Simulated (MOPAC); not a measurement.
Geometry relaxation of BSiH3BrO (part 1 of 2)

- system: BSiH3BrO, multiplicity 2, SMILES [SiH3]O[B]Br
- method: PM6-D3H4, unrestricted, dispersion D3H4 (MOPAC 23.2.5)

The atoms were displaced at random from an optimised geometry.

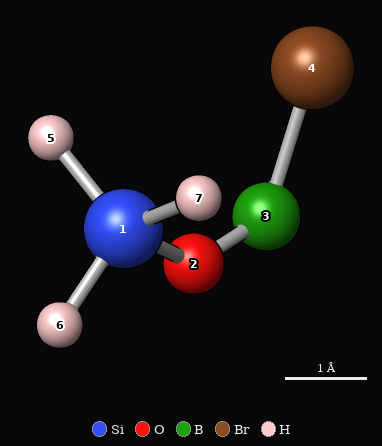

Fig. 1: The structure as given in the input (ball-and-stick view, seen at a tilt; atoms are numbered from 1 in the order of the input).

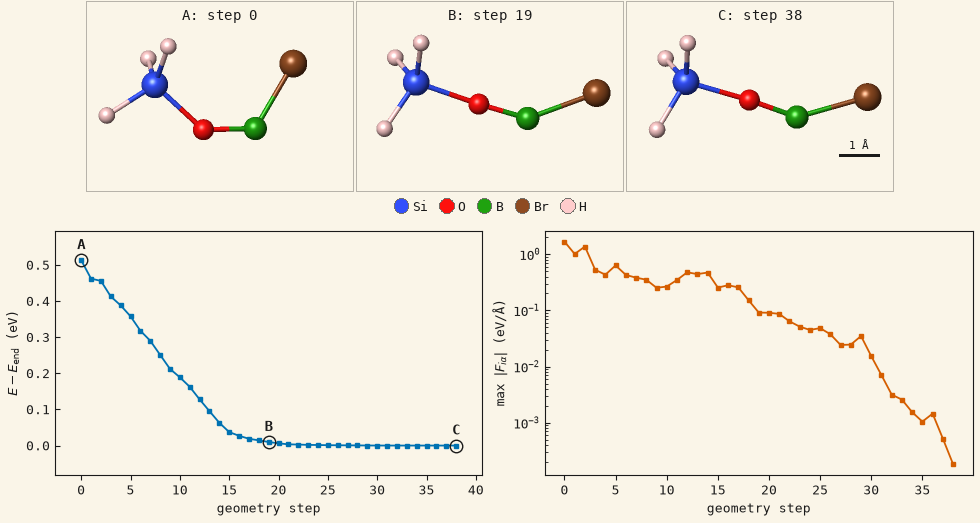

Fig. 2: Frames of the relaxation (ball-and-stick view, seen at a tilt) above the curves, on which the letters mark them (steps are counted from 0).

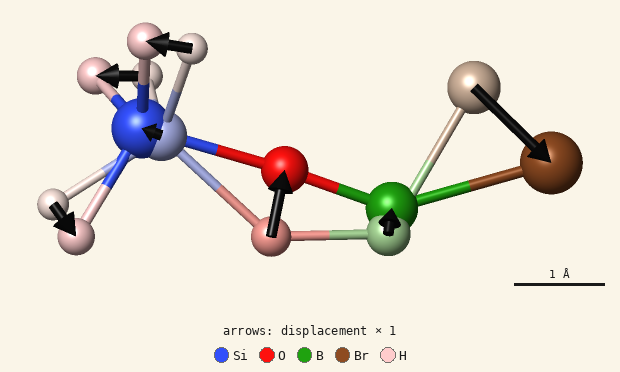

Fig. 3: Start (faint) and end (solid) with the displacements as black arrows, at true length (ball-and-stick view, seen at a tilt). The two geometries are laid on each other by the best rigid fit. The largest move after the best rigid fit is that of Br4, 1.21 Å. Largest moves by element: Br 1.21 Å, O 0.78 Å, H 0.59 Å, B 0.32 Å, Si 0.24 Å. Among the contacts that change: B3–Br4 1.945 → 1.870 Å, O2–B3 1.336 → 1.298 Å, Si1–H5 1.488 → 1.467 Å, Si1–O2 1.678 → 1.697 Å. Among the angles that change: Si1–O2–B3 136.0° → 176.6°, O2–B3–Br4 123.0° → 144.8°, O2–Si1–H7 109.5° → 106.9°. Over 38 geometry steps the energy falls by 0.513 eV. The largest force component goes from 1.7 to 0.00018 eV/Å. (Atoms are counted from 1 in the order of the input.)

These pictures come from the run below.

### The input (calc.mop)
```
DISP UHF BONDS EF PRECISE DOUBLET GNORM=0.01 CYCLES=300 PM6-D3H4 AUX(PRECISION=6) THREADS=1
job BBrH3OSi
[SiH3]O[B]Br
Si     0.159178     0.896996    -0.018373
O     -0.635966    -0.356964     0.762266
B     -0.700432    -1.684719     0.629503
Br     0.203708    -2.650714    -0.795819
H     -0.344565     0.957961    -1.417064
H     -0.216799     2.122588     0.719246
H      1.618280     0.661659     0.027373
```

Launch command:
```bash
mopac calc.mop
```

### The program's output
```
MOPAC v23.2.5
PM6-D3H4 CALCULATION RESULTS

 *  PM6-D3H4   - CORRECT DISPERSION AND HYDROGEN BOND TERMS USING THE D3H4 METHOD
 *  DOUBLET    - SPIN STATE DEFINED AS A DOUBLET
 *  UHF        - UNRESTRICTED HARTREE-FOCK CALCULATION
 *  PRECISE    - TIGHTER CRITERIA TO BE USED
 *  EF         - USE EF ROUTINE FOR MINIMUM SEARCH
 *  THREADS=1  - MULTI-THREADING NOT USED
 *  CYCLES=    - DO A MAXIMUM OF 300 STEPS
 *  GNORM      - EXIT WHEN GRADIENT NORM DROPS BELOW 0.010
 *  AUX        - OUTPUT AUXILIARY INFORMATION
 *  DISP       - PRINT DISPERSION AND HYDROGEN BOND ENERGIES
 *  BONDS      - FINAL BOND-ORDER MATRIX TO BE PRINTED
DISP UHF BONDS EF PRECISE DOUBLET GNORM=0.01 CYCLES=300 PM6-D3H4 AUX(PRECISION=6) THREADS=1
 job BBrH3OSi
 [SiH3]O[B]Br
   ATOM   CHEMICAL          X               Y               Z
  NUMBER   SYMBOL      (ANGSTROMS)     (ANGSTROMS)     (ANGSTROMS)

     1      Si          0.15917800  *   0.89699600  *  -0.01837300  *
     2       O         -0.63596600  *  -0.35696400  *   0.76226600  *
     3       B         -0.70043200  *  -1.68471900  *   0.62950300  *
     4      Br          0.20370800  *  -2.65071400  *  -0.79581900  *
     5       H         -0.34456500  *   0.95796100  *  -1.41706400  *
     6       H         -0.21679900  *   2.12258800  *   0.71924600  *
     7       H          1.61828000  *   0.66165900  *   0.02737300  *

          CARTESIAN COORDINATES

    NO.       ATOM           X           Y           Z

     1        Si          0.1592      0.8970     -0.0184
     2         O         -0.6360     -0.3570      0.7623
     3         B         -0.7004     -1.6847      0.6295
     4        Br          0.2037     -2.6507     -0.7958
     5         H         -0.3446      0.9580     -1.4171
     6         H         -0.2168      2.1226      0.7192
     7         H          1.6183      0.6617      0.0274

           Empirical Formula: H3 O Si B Br  =     7 atoms

      MOLECULAR POINT GROUP   :   Cs

 DOUBLET STATE CALCULATION

          UHF CALCULATION, NO. OF ALPHA ELECTRONS =   12
                           NO. OF BETA  ELECTRONS =   11

          Geometry optimization using EF

          DIAGONAL MATRIX USED AS START HESSIAN

 CYCLE:     1 TIME:   0.012 TIME LEFT:  2.00D  GRAD.:    55.879 HEAT: -76.05545
 CYCLE:     2 TIME:   0.008 TIME LEFT:  2.00D  GRAD.:    35.916 HEAT: -77.23498
 CYCLE:     3 TIME:   0.008 TIME LEFT:  2.00D  GRAD.:    45.877 HEAT: -77.37921
 CYCLE:     4 TIME:   0.004 TIME LEFT:  2.00D  GRAD.:    21.581 HEAT: -78.37431
 CYCLE:     5 TIME:   0.004 TIME LEFT:  2.00D  GRAD.:    18.960 HEAT: -78.94194
 CYCLE:     6 TIME:   0.008 TIME LEFT:  2.00D  GRAD.:    23.019 HEAT: -79.63926
 CYCLE:     7 TIME:   0.004 TIME LEFT:  2.00D  GRAD.:    19.017 HEAT: -80.56005
 CYCLE:     8 TIME:   0.008 TIME LEFT:  2.00D  GRAD.:    16.387 HEAT: -81.20002
 CYCLE:     9 TIME:   0.004 TIME LEFT:  2.00D  GRAD.:    16.155 HEAT: -82.09977
 CYCLE:    10 TIME:   0.008 TIME LEFT:  2.00D  GRAD.:    14.568 HEAT: -82.99870
 CYCLE:    11 TIME:   0.004 TIME LEFT:  2.00D  GRAD.:    13.494 HEAT: -83.53475
 CYCLE:    12 TIME:   0.004 TIME LEFT:  2.00D  GRAD.:    14.998 HEAT: -84.13948
 CYCLE:    13 TIME:   0.008 TIME LEFT:  2.00D  GRAD.:    18.485 HEAT: -84.94277
 CYCLE:    14 TIME:   0.004 TIME LEFT:  2.00D  GRAD.:    19.556 HEAT: -85.69521
 CYCLE:    15 TIME:   0.004 TIME LEFT:  2.00D  GRAD.:    20.634 HEAT: -86.43794
 CYCLE:    16 TIME:   0.004 TIME LEFT:  2.00D  GRAD.:    12.469 HEAT: -87.03110
 CYCLE:    17 TIME:   0.008 TIME LEFT:  2.00D  GRAD.:    14.325 HEAT: -87.26910
 CYCLE:    18 TIME:   0.004 TIME LEFT:  2.00D  GRAD.:    10.650 HEAT: -87.45803
 CYCLE:    19 TIME:   0.008 TIME LEFT:  2.00D  GRAD.:     6.746 HEAT: -87.56121
 CYCLE:    20 TIME:   0.004 TIME LEFT:  2.00D  GRAD.:     5.734 HEAT: -87.66525
 CYCLE:    21 TIME:   0.004 TIME LEFT:  2.00D  GRAD.:     4.589 HEAT: -87.75028
 CYCLE:    22 TIME:   0.004 TIME LEFT:  2.00D  GRAD.:     3.371 HEAT: -87.81448
 CYCLE:    23 TIME:   0.008 TIME LEFT:  2.00D  GRAD.:     2.517 HEAT: -87.82863
 CYCLE:    24 TIME:   0.004 TIME LEFT:  2.00D  GRAD.:     1.945 HEAT: -87.85037
 CYCLE:    25 TIME:   0.004 TIME LEFT:  2.00D  GRAD.:     1.948 HEAT: -87.85735
 CYCLE:    26 TIME:   0.008 TIME LEFT:  2.00D  GRAD.:     1.934 HEAT: -87.86999
 CYCLE:    27 TIME:   0.004 TIME LEFT:  2.00D  GRAD.:     1.369 HEAT: -87.87407
 CYCLE:    28 TIME:   0.004 TIME LEFT:  2.00D  GRAD.:     0.950 HEAT: -87.88027
 CYCLE:    29 TIME:   0.008 TIME LEFT:  2.00D  GRAD.:     1.180 HEAT: -87.88385
 CYCLE:    30 TIME:   0.004 TIME LEFT:  2.00D  GRAD.:     1.248 HEAT: -87.88913
 CYCLE:    31 TIME:   0.004 TIME LEFT:  2.00D  GRAD.:     0.773 HEAT: -87.89084
 CYCLE:    32 TIME:   0.008 TIME LEFT:  2.00D  GRAD.:     0.331 HEAT: -87.89250
 CYCLE:    33 TIME:   0.004 TIME LEFT:  2.00D  GRAD.:     0.156 HEAT: -87.89276
 CYCLE:    34 TIME:   0.004 TIME LEFT:  2.00D  GRAD.:     0.113 HEAT: -87.89279
 CYCLE:    35 TIME:   0.004 TIME LEFT:  2.00D  GRAD.:     0.083 HEAT: -87.89282
 CYCLE:    36 TIME:   0.008 TIME LEFT:  2.00D  GRAD.:     0.061 HEAT: -87.89284
 CYCLE:    37 TIME:   0.004 TIME LEFT:  2.00D  GRAD.:     0.052 HEAT: -87.89285
 CYCLE:    38 TIME:   0.004 TIME LEFT:  2.00D  GRAD.:     0.020 HEAT: -87.89286
 CYCLE:    39 TIME:   0.004 TIME LEFT:  2.00D  GRAD.:     0.009 HEAT: -87.89286

     GRADIENT =  0.00853 IS LESS THAN CUTOFF =  0.01000

 -------------------------------------------------------------------------------
 DISP UHF BONDS EF PRECISE DOUBLET GNORM=0.01 CYCLES=300 PM6-D3H4 AUX(PRECISION=6) THREADS=1
 job BBrH3OSi
 [SiH3]O[B]Br

     GEOMETRY OPTIMISED USING EIGENVECTOR FOLLOWING (EF).
     SCF FIELD WAS ACHIEVED

                              PM6-D3H4 CALCULATION

          FINAL HEAT OF FORMATION =        -87.89286 KCAL/MOL =    -367.74372 KJ/MOL

          TOTAL ENERGY            =     -15927.95165 KCAL/MOL = ELECTRONIC ENERGY + CORE-CORE REPULSION
          ENERGY OF ATOMS         =      15840.26824 KCAL/MOL
                              SUM =        -87.68341 KCAL/MOL
          DISPERSION ENERGY       =         -0.48683 KCAL/MOL
          H - H CORRECTION ENERGY =          0.27738 KCAL/MOL
                              SUM =        -87.89286 KCAL/MOL = FINAL HEAT OF FORMATION

          TOTAL ENERGY            =       -690.70136 EV
          ELECTRONIC ENERGY       =      -1668.53883 EV
          CORE-CORE REPULSION     =        977.83747 EV
          COSMO AREA              =        137.15 SQUARE ANGSTROMS
          COSMO VOLUME            =        124.07 CUBIC ANGSTROMS

          GRADIENT NORM           =          0.00853          =       0.00322 PER ATOM
          IONIZATION POTENTIAL    =          7.912857 EV
          ALPHA SOMO LUMO (EV)    =         -7.913 -0.525
          BETA  SOMO LUMO (EV)    =        -10.550 -0.679
          NO. OF ALPHA ELECTRONS  =         12
          NO. OF BETA  ELECTRONS  =         11
          MOLECULAR WEIGHT        =        137.8226         POINT GROUP:  C1

          MOLECULAR DIMENSIONS (Angstroms)

            Atom       Atom       Distance
            H     6   Br     4     5.50852
            H     7    B     3     2.52070
            H     6    H     5     2.09284

          SCF CALCULATIONS        =         41

          WALL-CLOCK TIME         =      0.219 SECONDS
          COMPUTATION TIME        =      0.185 SECONDS

   ATOM   CHEMICAL          X               Y               Z
  NUMBER   SYMBOL      (ANGSTROMS)     (ANGSTROMS)     (ANGSTROMS)

     1      Si          0.05864587  *   1.38922882  *   0.20997663  *
     2       O         -0.18552904  *  -0.28836624  *   0.13799588  *
     3       B         -0.42646016  *  -1.56415350  *   0.13804454  *
     4      Br          0.03938746  *  -3.20712123  *  -0.62316904  *
     5       H         -0.59222265  *   1.96216608  *  -0.97359007  *
     6       H         -0.55823246  *   1.85899594  *   1.45556227  *
     7       H          1.50925224  *   1.60865083  *   0.20166576  *

                             CARTESIAN COORDINATES

   1   Si        0.058645869     1.389228819     0.209976629
   2    O       -0.185529037    -0.288366240     0.137995884
   3    B       -0.426460164    -1.564153500     0.138044539
   4   Br        0.039387457    -3.207121234    -0.623169042
   5    H       -0.592222648     1.962166081    -0.973590067
   6    H       -0.558232456     1.858995943     1.455562272
   7    H        1.509252241     1.608650834     0.201665764

           Empirical Formula: H3 O Si B Br  =     7 atoms

      MOLECULAR POINT GROUP   :   C1

          ALPHA EIGENVALUES
 -30.98680 -27.67477 -21.60883 -17.03984 -15.94845 -15.81734 -14.32192 -11.85173
 -11.84268 -10.78974 -10.78477  -7.91286  -0.52483  -0.06617   0.20360   0.48349
   0.49277   1.67997   1.68262   1.78923   3.49618   4.24181   4.24528   4.31156
 114.14347 114.28706 114.29563 114.80162 114.80176

           BETA EIGENVALUES
 -30.76815 -25.97341 -21.47010 -16.92208 -15.70523 -15.69673 -13.26497 -11.82568
 -11.80239 -10.59424 -10.54975  -0.67921  -0.52727   0.36555   0.47128   0.50918
   0.71178   1.84986   1.86832   2.13099   4.02081   4.24600   4.25498   4.52351
 114.88825 114.88885 115.44490 115.47432 115.67450

              NET ATOMIC CHARGES AND DIPOLE CONTRIBUTIONS

  ATOM NO.   TYPE          CHARGE      No. of ELECS.   s-Pop       p-Pop       d-Pop
    1         Si           0.396279        3.6037     1.17616     1.67360     0.75397
    2          O          -0.462406        6.4624     1.59204     4.87037
    3          B           0.331088        2.6689     1.36418     1.30473
    4         Br          -0.218818        7.2188     1.97720     5.23873     0.00289
    5          H          -0.015314        1.0153     1.01531
    6          H          -0.015987        1.0160     1.01599
    7          H          -0.014841        1.0148     1.01484
 DIPOLE           X         Y         Z       TOTAL
 POINT-CHG.    -0.217     3.766     0.913     3.882
 HYBRID         0.289    -0.308    -0.339     0.542
 SUM            0.072     3.458     0.574     3.506

          ATOMIC ORBITAL ELECTRON POPULATIONS

     Atom    s        px        py        pz      x^2-y^2     xz        z^2       yz        xy
    1 Si   1.17616   0.68088   0.30495   0.68776   0.18741   0.11472   0.15125   0.18175   0.11884
    2  O   1.59204   1.72064   1.42039   1.72934
    3  B   1.36418   0.33373   0.64494   0.32606
    4 Br   1.97720   1.87836   1.53642   1.82395   0.00099   0.00013   0.00031   0.00090   0.00056
    5  H   1.01531
    6  H   1.01599
    7  H   1.01484

                    (SZ)    =    0.500000
                    (S**2)  =    0.756085

          ATOMIC ORBITAL SPIN POPULATIONS

    Atom   Total    s     px     py     pz   x^2-y^2  xz     z^2    yz     xy
         Atomic
    1 Si  0.0141  0.000 -0.001  0.007  0.000  0.007  0.000  0.001  0.001 -0.001
    2  O  0.0487  0.015  0.008  0.024  0.001
    3  B  0.5607  0.437  0.071  0.003  0.049
    4 Br  0.3718  0.003  0.060  0.203  0.106 -0.000  0.000  0.000  0.000  0.000
    5  H  0.0020  0.002
    6  H -0.0008 -0.001
    7  H  0.0035  0.003

          BONDING CONTRIBUTION OF EACH ALPHA M.O.

  0.6229  0.0686  0.7181  0.7638  0.5120  0.5460  0.3307  1.0036  0.9954  0.1661
  0.1411  0.1750 -0.0845 -0.3461 -0.4722 -0.0296 -0.0422 -0.4501 -0.3408 -0.8061
 -0.9287 -0.9153 -0.9151 -0.7073 -0.0037 -0.0005 -0.0010 -0.0000 -0.0000

          BONDING CONTRIBUTION OF EACH BETA  M.O.

  0.6689  0.1174  0.8151  0.8682  0.5382  0.5287  0.8933  1.0061  1.0039  0.1633
  0.1443 -0.8294 -0.1038 -0.2346 -0.0527 -0.0683 -0.3344 -0.3751 -0.5282 -0.8081
 -0.8551 -0.9145 -0.9144 -0.7242 -0.0001 -0.0002 -0.0015 -0.0004 -0.0022

            (VALENCIES)   BOND ORDERS

     1 Si     (3.989)     2  O 1.037     6  H 0.990     5  H 0.990     7  H 0.989     3  B 0.043     4 Br 0.012

     2  O     (2.407)     3  B 1.309     1 Si 1.037     4 Br 0.038

     3  B     (2.708)     2  O 1.309     4 Br 0.809     1 Si 0.043

     4 Br     (1.192)     3  B 0.809     2  O 0.038     1 Si 0.012

     5  H     (1.000)     1 Si 0.990     6  H 0.011     7  H 0.011

     6  H     (1.000)     1 Si 0.990     7  H 0.011     5  H 0.011

     7  H     (1.000)     1 Si 0.989     6  H 0.011     5  H 0.011

 *                    *
 * JOB ENDED NORMALLY *
 *                    *

 TOTAL JOB TIME:             0.22 SECONDS

 == MOPAC DONE ==
```

### Trajectory as extended XYZ (Å, eV, eV/Å), 30 of the 39 frames kept, from step=0 to step=38
```
7
Properties=species:S:1:pos:R:3:forces:R:3 step=0 energy=-3.29808
Si    0.1592    0.8970   -0.0184    0.3325   1.6760  -0.4980
O    -0.6360   -0.3570    0.7623   -0.2706  -1.3328   0.2449
B    -0.7004   -1.6847    0.6295    0.2691   0.2622  -0.3989
Br    0.2037   -2.6507   -0.7958   -0.2959  -0.2966   0.3608
H    -0.3446    0.9580   -1.4171    0.1008  -0.0973   0.3037
H    -0.2168    2.1226    0.7192    0.0677  -0.1470  -0.0545
H     1.6183    0.6617    0.0274   -0.2036  -0.0645   0.0419
7
Properties=species:S:1:pos:R:3:forces:R:3 step=1 energy=-3.34923
Si    0.1662    0.9386   -0.0275   -0.1401  -0.2074   0.2751
O    -0.6407   -0.3953    0.7738    0.3453   1.0099  -0.2043
B    -0.6963   -1.6802    0.6110    0.1452  -0.7483  -0.3634
Br    0.2001   -2.6588   -0.7910   -0.1674  -0.4309   0.1475
H    -0.3422    0.9558   -1.4031   -0.0165   0.0148  -0.0480
H    -0.2155    2.1179    0.7200   -0.0536   0.3297   0.1715
H     1.6151    0.6593    0.0318   -0.1129   0.0322   0.0215
7
Properties=species:S:1:pos:R:3:forces:R:3 step=3 energy=-3.39863
Si    0.1536    0.9586   -0.0025    0.1376   0.2370  -0.2768
O    -0.6212   -0.3720    0.7470    0.0462  -0.4162  -0.0459
B    -0.6791   -1.6837    0.5780    0.0472   0.3470  -0.0223
Br    0.1944   -2.6845   -0.7843   -0.0542  -0.5294  -0.0272
H    -0.3477    0.9581   -1.3976    0.0244   0.1075   0.2136
H    -0.2183    2.1476    0.7550   -0.0137   0.1523   0.0658
H     1.6063    0.6686    0.0156   -0.1875   0.1018   0.0929
7
Properties=species:S:1:pos:R:3:forces:R:3 step=4 energy=-3.42325
Si    0.1479    0.9777    0.0023    0.2391   0.4321   0.1609
O    -0.6123   -0.3694    0.7326    0.0278   0.0114   0.0511
B    -0.6712   -1.6684    0.5693    0.0728  -0.2806  -0.1722
Br    0.1925   -2.7077   -0.7849   -0.1286  -0.3956   0.0981
H    -0.3501    0.9673   -1.3704   -0.0973   0.1641  -0.1250
H    -0.2211    2.1715    0.7847    0.0295  -0.0556  -0.0913
H     1.5971    0.6806    0.0246   -0.1433   0.1242   0.0784
```
